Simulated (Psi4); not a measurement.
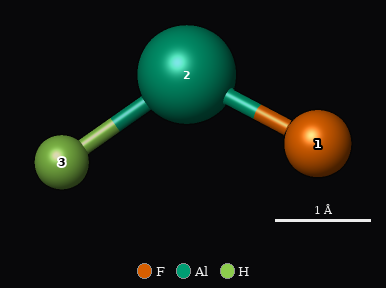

Fig. 1: The structure (ball-and-stick view, seen at a tilt; atoms are numbered from 1 in the order of the input). Sticks mark near contacts. Bond lengths as drawn: Al–F 1.66 Å and Al–H 1.61 Å.

**Run report: AlHF, single-point calculation (part 1 of 2)**

System: AlHF, multiplicity 2, SMILES [F][AlH].
Method: CCSD(T)/aug-cc-pVDZ-DK, UHF, sfX2C (Psi4 1.11).

The geometry comes from this level: PBE0-D4/def2-TZVP.

## What the program printed
```
Psi4 1.11 release

Relativistic analytic gradients are not implemented yet, re-routing to finite differences.
    For method 'CCSD(T)', SCF Algorithm Type (re)set to DISK_DF.

   => Loading Basis Set <=

    Name: AUG-CC-PVDZ-DK
    Role: ORBITAL
    Keyword: BASIS

         ---------------------------------------------------------
                                   SCF
                              UHF Reference
                        1 Threads,   1525 MiB Core
         ---------------------------------------------------------

  ==> Geometry <==

    Molecular point group: cs
    Full point group: Cs

    Geometry (in Angstrom), charge = 0, multiplicity = 2:

       Center              X                  Y                   Z               Mass
    ------------   -----------------  -----------------  -----------------  -----------------
         F            0.927375713255     0.378502229066     0.000000000000    18.998403162730
         AL          -0.624382725616    -0.199261526626     0.000000000000    26.981538530000
         H           -0.765858249595    -1.800466677791     0.000000000000     1.007825032230

  Running in cs symmetry.

  Rotational constants: A =      8.64573  B =      0.51775  C =      0.48850 [cm^-1]
  Rotational constants: A = 259192.41807  B =  15521.74682  C =  14644.74573 [MHz]
  Nuclear repulsion =   43.396946493649182

  Charge       = 0
  Multiplicity = 2
  Electrons    = 23
  Nalpha       = 12
  Nbeta        = 11

  ==> Algorithm <==

  SCF Algorithm Type is DISK_DF.
  DIIS enabled.
  MOM disabled.
  Fractional occupation disabled.
  Guess Type is SAD.
  Energy threshold   = 1.00e-08
  Density threshold  = 1.00e-08
  Integral threshold = 1.00e-12

  ==> Primary Basis <==

  Basis Set: AUG-CC-PVDZ-DK
    Blend: AUG-CC-PVDZ-DK
    Number of shells: 25
    Number of basis functions: 59
    Number of Cartesian functions: 63
    Spherical Harmonics?: true
    Max angular momentum: 2

   => Loading Basis Set <=

    Name: (AUG-CC-PVDZ-DK AUX)
    Role: JKFIT
    Keyword: DF_BASIS_SCF

   => Loading Basis Set <=

    Name: (AUG-CC-PVDZ-DK AUX)
    Role: DECON
    Keyword: BASIS_RELATIVISTIC

  ==> Integral Setup <==

  ==> DiskDFJK: Density-Fitted J/K Matrices <==

    J tasked:                  Yes
    K tasked:                  Yes
    wK tasked:                  No
    Integrals threads:           1
    Memory [MiB]:             1144
    Algorithm:                Core
    Integral Cache:           SAVE
    Schwarz Cutoff:          1E-12
    Fitting Condition:       1E-10

   => Auxiliary Basis Set <=

  Basis Set: (AUG-CC-PVDZ-DK AUX)
    Blend: DEF2-UNIVERSAL-JKFIT
    Number of shells: 69
    Number of basis functions: 223
    Number of Cartesian functions: 268
    Spherical Harmonics?: true
    Max angular momentum: 4

 OEINTS: Using relativistic (X2C) overlap, kinetic, and potential integrals.
         ------------------------------------------------------------
         Spin-Free X2C Integrals at the One-Electron Level (SFX2C-1e)
         ------------------------------------------------------------

  ==> X2C Options <==

    Computational Basis: AUG-CC-PVDZ-DK
    X2C Basis: (AUG-CC-PVDZ-DK AUX)
    The X2C Hamiltonian will be computed in the X2C Basis

    Comparing only 42 out of 72 elements of H_Dirac

    Comparing only 17 out of 24 elements of H_Dirac

    The 1-norm of |H_X2C - H_Dirac| is: 59.725949257140

    WARNING: The X2C and Dirac Hamiltonians have substatially different eigenvalues!
             This is probably caused by the recontraction of the basis set.

  Minimum eigenvalue in the overlap matrix is 2.9674931474E-03.
  Reciprocal condition number of the overlap matrix is 5.9957320674E-04.
    Using symmetric orthogonalization.

  ==> Pre-Iterations <==

  SCF Guess: Superposition of Atomic Densities via on-the-fly atomic UHF (no occupation information).

   -------------------------
    Irrep   Nso     Nmo
   -------------------------
     A'        42      42
     A"        17      17
   -------------------------
    Total      59      59
   -------------------------

  ==> Iterations <==

                           Total Energy        Delta E     RMS |[F,P]|

   @DF-UHF iter SAD:  -341.62999376127851   -3.41630e+02   0.00000e+00
   @DF-UHF iter   1:  -342.44673310115706   -8.16739e-01   8.59534e-03 DIIS/ADIIS
   @DF-UHF iter   2:  -342.48265880158129   -3.59257e-02   6.29094e-03 DIIS/ADIIS
   @DF-UHF iter   3:  -342.50765771119796   -2.49989e-02   4.45910e-04 DIIS/ADIIS
   @DF-UHF iter   4:  -342.50840156662230   -7.43855e-04   1.18880e-04 DIIS/ADIIS
   @DF-UHF iter   5:  -342.50846941800961   -6.78514e-05   3.65344e-05 DIIS
   @DF-UHF iter   6:  -342.50847637190293   -6.95389e-06   1.62908e-05 DIIS
   @DF-UHF iter   7:  -342.50847829247044   -1.92057e-06   6.47100e-06 DIIS
   @DF-UHF iter   8:  -342.50847867623747   -3.83767e-07   1.85811e-06 DIIS
   @DF-UHF iter   9:  -342.50847870447853   -2.82411e-08   6.55335e-07 DIIS
   @DF-UHF iter  10:  -342.50847870748828   -3.00975e-09   1.94170e-07 DIIS
   @DF-UHF iter  11:  -342.50847870772316   -2.34877e-10   3.78024e-08 DIIS
   @DF-UHF iter  12:  -342.50847870773066   -7.50333e-12   1.13167e-08 DIIS
   @DF-UHF iter  13:  -342.50847870773100   -3.41061e-13   3.69637e-09 DIIS
  Energy and wave function converged.

  ==> Post-Iterations <==

   @Spin Contamination Metric:   7.756690866E-03
   @S^2 Expected:                7.500000000E-01
   @S^2 Observed:                7.577566909E-01
   @S   Expected:                5.000000000E-01
   @S   Observed:                5.000000000E-01

    Orbital Energies [Eh]
    ---------------------

    Alpha Occupied:

       1Ap   -58.643511     2Ap   -26.289682     3Ap    -4.953873
       4Ap    -3.248687     1App   -3.246093     5Ap    -3.243832
       6Ap    -1.546416     7Ap    -0.682420     8Ap    -0.624793
       2App   -0.616186     9Ap    -0.518993    10Ap    -0.326947

    Alpha Virtual:

       3App    0.011470    11Ap     0.032767    12Ap     0.037107
      13Ap     0.050760     4App    0.064972    14Ap     0.103267
      15Ap     0.114862    16Ap     0.135535     5App    0.143277
       6App    0.164132    17Ap     0.165102    18Ap     0.172884
      19Ap     0.288870    20Ap     0.312296    21Ap     0.340811
       7App    0.364726    22Ap     0.367250     8App    0.372461
      23Ap     0.380133    24Ap     0.419866     9App    0.420205
      25Ap     0.459853    26Ap     0.520140    10App    0.527197
      11App    0.562487    27Ap     0.584293    28Ap     0.638410
      29Ap     0.812880    30Ap     0.885215    31Ap     1.123766
      12App    1.393222    32Ap     1.398953    33Ap     1.532405
      13App    1.538341    34Ap     1.564505    35Ap     1.783236
      14App    1.825444    15App    1.893024    36Ap     1.976198
      37Ap     2.096322    38Ap     2.178877    39Ap     2.846138
      16App    4.907276    40Ap     4.916969    17App    5.004492
      41Ap     5.033196    42Ap     5.072502

    Beta Occupied:

       1Ap   -58.639197     2Ap   -26.287616     3Ap    -4.945559
       1App   -3.242920     4Ap    -3.241625     5Ap    -3.235539
       6Ap    -1.540397     7Ap    -0.670111     2App   -0.615954
       8Ap    -0.614830     9Ap    -0.469017

    Beta Virtual:

      10Ap     0.010590     3App    0.023320    11Ap     0.033956
      12Ap     0.040583    13Ap     0.071761     4App    0.084688
      14Ap     0.112822    15Ap     0.133120    16Ap     0.153895
       5App    0.154020     6App    0.166953    17Ap     0.173924
      18Ap     0.176586    19Ap     0.305736    20Ap     0.317283
      21Ap     0.354348     7App    0.369119    22Ap     0.372871
       8App    0.376298    23Ap     0.406255     9App    0.448105
      24Ap     0.457722    25Ap     0.489888    26Ap     0.542945
      10App    0.547840    11App    0.576240    27Ap     0.597605
      28Ap     0.654767    29Ap     0.828132    30Ap     0.891396
      31Ap     1.151094    12App    1.394392    32Ap     1.401260
      33Ap     1.533859    13App    1.540171    34Ap     1.569234
      35Ap     1.792223    14App    1.826633    15App    1.912173
      36Ap     1.993127    37Ap     2.112703    38Ap     2.183153
      39Ap     2.850903    16App    4.909250    40Ap     4.919002
      17App    5.006944    41Ap     5.037438    42Ap     5.076142

    Final Occupation by Irrep:
             Ap   App
    DOCC [     9,    2 ]
    SOCC [     1,    0 ]
    NA   [    10,    2 ]
    NB   [     9,    2 ]

  @DF-UHF Final Energy:  -342.50847870773100

   => Energetics <=

    Nuclear Repulsion Energy =             43.3969464936491818
    One-Electron Energy =                -564.3666515385993989
    Two-Electron Energy =                 178.4612263372191308
    Total Energy =                       -342.5084787077310011

  UHF NO Occupations:
  HONO-2 :    8 Ap 1.9998907
  HONO-1 :    9 Ap 1.9962895
  HONO-0 :   10 Ap 1.0000000
  LUNO+0 :   11 Ap 0.0037105
  LUNO+1 :   12 Ap 0.0001093
  LUNO+2 :    3App 0.0000580
  LUNO+3 :   13 Ap 0.0000041

Computation Completed

Properties will be evaluated at   0.000000,   0.000000,   0.000000 [a0]

Properties computed using the SCF density matrix

 Multipole Moments:

 ------------------------------------------------------------------------------------
     Multipole            Electronic (a.u.)      Nuclear  (a.u.)        Total (a.u.)
 ------------------------------------------------------------------------------------

 L = 1.  Multiply by 2.5417464519 to convert [e a0] to [Debye]
 Dipole X            :          0.3105871           -1.0137479           -0.7031608
 Dipole Y            :          1.7863904           -1.8601452           -0.0737549
 Dipole Z            :          0.0000000            0.0000000            0.0000000
 Magnitude           :                                                    0.7070183

 ------------------------------------------------------------------------------------

	total time  =          1 seconds =       0.02 minutes

  A requested method does not make use of molecular symmetry: further calculations in C1 point group.

  Constructing Basis Sets for DFOCC...

   => Loading Basis Set <=

    Name: (AUG-CC-PVDZ-DK AUX)
    Role: JKFIT
    Keyword: DF_BASIS_SCF

   => Loading Basis Set <=

    Name: (AUG-CC-PVDZ-DK AUX)
    Role: RIFIT
    Keyword: DF_BASIS_CC
```

Cost: the Psi4 run behind this (3 atoms in its input) needed 14 s (wall time) on one thread of Intel Xeon Platinum 8488C (Sapphire Rapids). The command was `psi4 input.in input.out -n 1`. The host was shared, so the time is rough.
